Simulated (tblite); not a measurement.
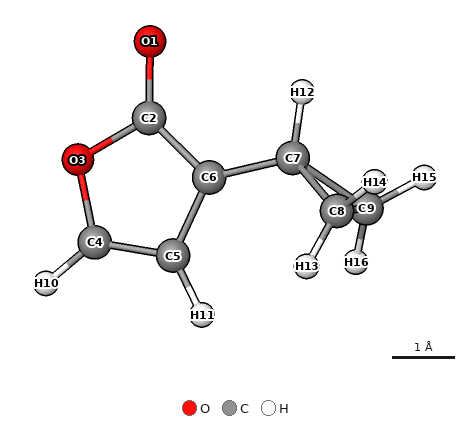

The structure as given in the input (ball-and-stick view, seen at a tilt; atoms are numbered from 1 in the order of the input).

**C7H7O2 (charge −1): molecular dynamics**

The run: molecular dynamics of C7H7O2, charge −1, SMILES [O-]c1occc1C1CC1. Method and program: GFN2-xTB Langevin dynamics, gas phase (tblite 0.8.0).

Input file
```
{"job": {"kind": "md", "xc": "GFN2-xTB", "basis": "xTB", "temperature": 300, "steps": 2000, "every": 50}, "charge": -1, "multiplicity": 1}
O      1.494463     0.749396     2.638930
C      1.514489     0.592829     1.406261
O      2.686979     0.835063     0.685991
C      2.415089     0.583345    -0.634350
C      1.126237     0.192201    -0.789630
C      0.528097     0.190092     0.492633
C     -0.848218    -0.155573     0.866413
C     -2.023022     0.179378    -0.016967
C     -1.612326    -1.252848     0.171118
H      3.223401     0.720192    -1.329713
H      0.655704    -0.064953    -1.724898
H     -1.007043    -0.060822     1.935496
H     -1.819723     0.640246    -0.973304
H     -2.949405     0.511262     0.435387
H     -2.258492    -1.898870     0.752240
H     -1.133827    -1.751998    -0.659534
```

The first line tells a small driver script what to run in tblite; the rest is the geometry in Å.

Hardware: 1 CPU thread, shared host.

Launched with:
```bash
OMP_NUM_THREADS=1 python <driver script> task.json out
```

Output
```
t/fs     T/K      E/eV
    0.0   244.0   -731.38216
   25.0   132.5   -731.07623
   50.0   199.0   -731.08999
   75.0   199.1   -731.04202
  100.0   160.8   -730.88824
  125.0   281.1   -730.98620
  150.0   265.2   -730.79203
  175.0   346.7   -730.79539
  200.0   374.9   -730.70584
  225.0   429.6   -730.87546
  250.0   336.2   -730.70460
  275.0   298.8   -730.85223
  300.0   304.4   -730.93410
  325.0   288.4   -730.92371
  350.0   326.6   -731.04549
  375.0   223.9   -730.73200
  400.0   295.3   -730.89497
  425.0   236.8   -730.83129
  450.0   300.3   -730.89700
  475.0   315.5   -730.93044
  500.0   295.8   -730.88106
  525.0   246.0   -730.83545
  550.0   266.0   -730.84947
  575.0   256.8   -730.96587
  600.0   341.7   -730.98614
  625.0   227.3   -730.69825
  650.0   227.2   -730.84089
  675.0   298.5   -730.88615
  700.0   330.3   -730.84805
  725.0   303.8   -730.77367
  750.0   300.3   -730.92158
  775.0   332.9   -730.94579
  800.0   339.1   -730.89037
  825.0   275.9   -730.76845
  850.0   306.2   -730.77700
  875.0   270.6   -730.73046
  900.0   382.7   -730.84599
  925.0   400.3   -730.85004
  950.0   358.1   -730.64489
  975.0   507.4   -731.05862
 1000.0   289.5   -730.79223
```

Trajectory as extended XYZ (Å, eV, eV/Å), 6 of the 41 frames kept, from step=0 to step=40
```
16
Properties=species:S:1:pos:R:3:forces:R:3 step=0 time_fs=0.0 energy=-731.38216 temperature=244.0
O     1.4945    0.7494    2.6389   -0.0039  -0.0021  -0.0026
C     1.5145    0.5928    1.4063    0.0049   0.0072  -0.0006
O     2.6870    0.8351    0.6860    0.0025  -0.0029   0.0050
C     2.4151    0.5833   -0.6344   -0.0010  -0.0055  -0.0023
C     1.1262    0.1922   -0.7896   -0.0026   0.0053   0.0045
C     0.5281    0.1901    0.4926   -0.0035  -0.0036   0.0020
C    -0.8482   -0.1556    0.8664   -0.0018   0.0069   0.0041
C    -2.0230    0.1794   -0.0170    0.0025   0.0051  -0.0003
C    -1.6123   -1.2528    0.1711   -0.0018   0.0010  -0.0058
H     3.2234    0.7202   -1.3297    0.0005   0.0033  -0.0048
H     0.6557   -0.0650   -1.7249    0.0034  -0.0015  -0.0012
H    -1.0070   -0.0608    1.9355    0.0002   0.0012   0.0050
H    -1.8197    0.6402   -0.9733   -0.0035  -0.0047   0.0017
H    -2.9494    0.5113    0.4354    0.0075  -0.0049  -0.0015
H    -2.2585   -1.8989    0.7522    0.0028  -0.0007  -0.0041
H    -1.1338   -1.7520   -0.6595   -0.0062  -0.0041   0.0008
16
Properties=species:S:1:pos:R:3:forces:R:3 step=8 time_fs=200.0 energy=-730.70584 temperature=374.9
O     1.0098    1.3373    2.4842    0.3868  -1.0934  -0.8306
C     1.1723    0.6085    1.4549    0.4127   1.9377   1.9302
O     2.4452    0.3917    0.9426   -0.5289  -0.7641  -1.3847
C     2.1943   -0.2886   -0.2611    2.2163   0.3416  -0.3091
C     0.8953   -0.4186   -0.5146   -1.3743  -0.6659   0.2269
C     0.2193    0.0815    0.6156   -0.0779  -0.4467  -0.5734
C    -1.1815    0.0679    0.9820    1.2193   0.6727   1.0342
C    -2.2291    0.2536    0.0084   -2.6014   2.2388  -2.9158
C    -2.0782   -1.0719    0.6394   -1.3635  -0.4249   1.4756
H     2.9958   -0.5180   -0.9743   -0.0018   0.2776   0.8068
H     0.4408   -0.9447   -1.3433    0.1538   0.1496  -0.0095
H    -1.2476    0.6311    1.9100   -0.3873  -0.3393   0.2002
H    -1.9950    0.4090   -1.1528   -0.5169  -0.3584   2.5019
H    -3.1326    0.9059    0.3681    1.4206  -1.1857  -0.9912
H    -2.8754   -1.3798    1.3750    0.8664   0.1872  -0.8028
H    -1.6568   -1.8704    0.0845    0.1761  -0.5268  -0.3587
16
Properties=species:S:1:pos:R:3:forces:R:3 step=16 time_fs=400.0 energy=-730.89497 temperature=295.3
O     0.5757    1.0899    2.9237   -0.0640   0.5941   0.6411
C     0.6949    0.6165    1.7892    0.7906   0.2364   0.8061
O     1.9236    0.6530    1.1503    0.4733  -0.0952  -0.0695
C     1.7846   -0.0441   -0.0166   -0.1027  -0.2696  -0.5708
C     0.5108   -0.5247   -0.1300    0.4602   0.8868   0.1303
C    -0.1844   -0.0818    1.0054   -2.8931  -0.2635  -0.1831
C    -1.6702   -0.1012    1.3853    1.7240  -1.3841  -0.1270
C    -2.8226   -0.1174    0.4684   -0.5523  -1.2181   0.6189
C    -2.5101   -1.4183    1.3122    0.5422   2.5548  -0.8277
H     2.6460   -0.0875   -0.6821   -0.3390  -0.0412   0.3252
H     0.0534   -0.9619   -0.9688   -0.1441  -0.6946  -0.7923
H    -1.7789    0.4518    2.2877   -0.0826   0.3575   0.6219
H    -2.5929   -0.1709   -0.5860   -0.2691  -0.0433  -0.0310
H    -3.7486    0.4351    0.7329    0.7639  -0.3579  -0.2802
H    -3.1232   -1.5992    2.2111    0.3969  -0.3441  -0.9968
H    -1.9936   -2.1893    0.7275   -0.7040   0.0820   0.7348
16
Properties=species:S:1:pos:R:3:forces:R:3 step=24 time_fs=600.0 energy=-730.98614 temperature=341.7
O     1.0707    0.8389    2.9608    0.0915  -0.6477  -0.4516
C     0.9172    0.4537    1.7707   -0.6694   1.4074   1.6505
O     1.8538    0.7517    0.8481    1.2332   0.3795  -0.6968
C     1.3523    0.4340   -0.3773    0.7447  -0.5143  -1.2917
C     0.1155   -0.1108   -0.2483    0.2324   0.0099   0.4800
C    -0.2190   -0.0232    1.1172   -0.4799  -0.8889   0.4364
C    -1.4045   -0.4910    1.8593   -0.6737   0.5965  -0.2285
C    -2.7769   -0.4779    1.1835    0.6172  -1.2100   1.3846
C    -2.1131   -1.7812    1.5897   -0.8390  -0.1252   2.1479
H     2.0493    0.4358   -1.2519   -0.6886   0.1369   0.9925
H    -0.4479   -0.5762   -1.0111   -0.5073  -0.0605  -0.6382
H    -1.4153   -0.2021    2.9122    0.2331   0.1502  -0.3003
H    -2.8175   -0.3398    0.1445   -0.0618   0.4333  -1.0423
H    -3.6743   -0.2388    1.7229   -0.1125   0.3746   0.1310
H    -2.5061   -2.3578    2.5232    0.5562   0.9035  -1.7838
H    -1.7242   -2.3738    0.8213    0.3240  -0.9453  -0.7899
16
Properties=species:S:1:pos:R:3:forces:R:3 step=32 time_fs=800.0 energy=-730.89037 temperature=339.1
O     1.7227    0.2937    3.2964   -0.6249  -0.0792  -0.6457
C     1.2293    0.3068    2.1491    0.6479   0.8488  -0.2823
O     2.0216    0.8824    1.0861   -0.8014  -0.7880  -0.2844
C     1.2888    0.6944   -0.0948    0.7269   0.1383   0.7190
C     0.1231    0.0779    0.2168   -0.3337   0.9481  -1.7622
C    -0.0209   -0.0600    1.5908    1.5883  -0.3119   0.2062
C    -1.0894   -0.6583    2.3458   -1.1335   0.2710  -0.1545
C    -2.5755   -0.3860    1.9574    1.3651   0.0394  -0.7550
C    -1.9920   -1.7595    1.8655    0.3737  -0.7929  -0.9161
H     1.7128    0.9802   -1.0690   -0.1138  -0.1475   0.8962
H    -0.6121   -0.0151   -0.5664   -0.3554  -0.4595   0.1299
H    -0.7626   -0.6342    3.3765   -0.6491  -0.0759   0.3745
H    -2.9272    0.1993    1.0880    0.7388  -0.4628   0.4822
H    -3.1680   -0.2611    2.7989   -1.3016   0.3504   1.2471
H    -2.4023   -2.4611    2.5965    0.3299  -0.0479  -0.2914
H    -1.7448   -2.2247    0.8717   -0.4571   0.5696   1.0366
16
Properties=species:S:1:pos:R:3:forces:R:3 step=40 time_fs=1000.0 energy=-730.79223 temperature=289.5
O     2.0348    0.3886    2.8561   -0.0648   0.2681  -0.6061
C     1.4077    0.5469    1.7785   -0.4281  -0.9161   1.3305
O     1.9778    0.9338    0.6407    1.3012   0.7554  -1.0971
C     1.0380    0.9416   -0.3777    0.3721   0.1473   0.3511
C    -0.1490    0.5414    0.1548   -0.5526   0.3305  -0.5514
C     0.0520    0.2778    1.4862    0.5360  -0.7054   2.1672
C    -0.7851   -0.2619    2.5731   -1.4286   0.6667  -0.7810
C    -1.8729    0.5913    3.1459   -1.1409   0.7399  -0.4576
C    -2.2521   -0.6391    2.3386    1.7626   0.0973   2.4233
H     1.4099    1.4613   -1.2369   -0.3738  -0.1836  -0.3472
H    -1.1279    0.4359   -0.2455   -0.2749   0.0680  -0.8912
H    -0.2670   -0.7501    3.3471    0.8144  -0.8917   0.4366
H    -2.0519    1.5996    2.6970    0.0441  -0.9865   0.4540
H    -2.1903    0.4895    4.1737    0.4275   0.4089   0.2572
H    -2.6329   -1.4769    2.9425   -0.0475   0.3990  -0.7428
H    -2.6191   -0.4073    1.4121   -0.9467  -0.1979  -1.9454
```

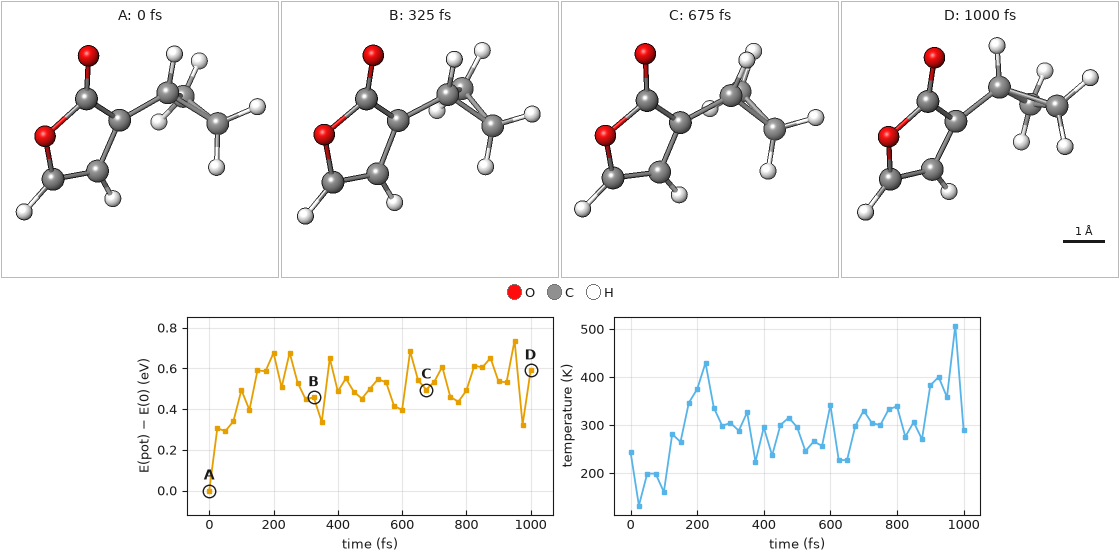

Frames of the molecular dynamics (ball-and-stick, seen at a tilt) above the curves, on which the letters mark them. The trajectory kept here has 41 frames over 1000 fs. The temperature starts at 244 K, ranges from 132 to 507 K and averages 312 K over the second half. The potential energy ends 0.590 eV above its first value. After an unweighted best fit of the last frame on the first, the root-mean-square displacement is 0.37 Å, and H11 has moved furthest (0.62 Å).

Results in brief

| quantity | value |
| --- | --- |
| outcome | finished |
| mean temperature over the second half | 312 K |
| trajectory | 41 frames kept, 1000 fs |
| wall time | 31 s |
| peak memory | 0.18 GiB |

Hardware: one thread of AMD EPYC. The machine was shared with other jobs.
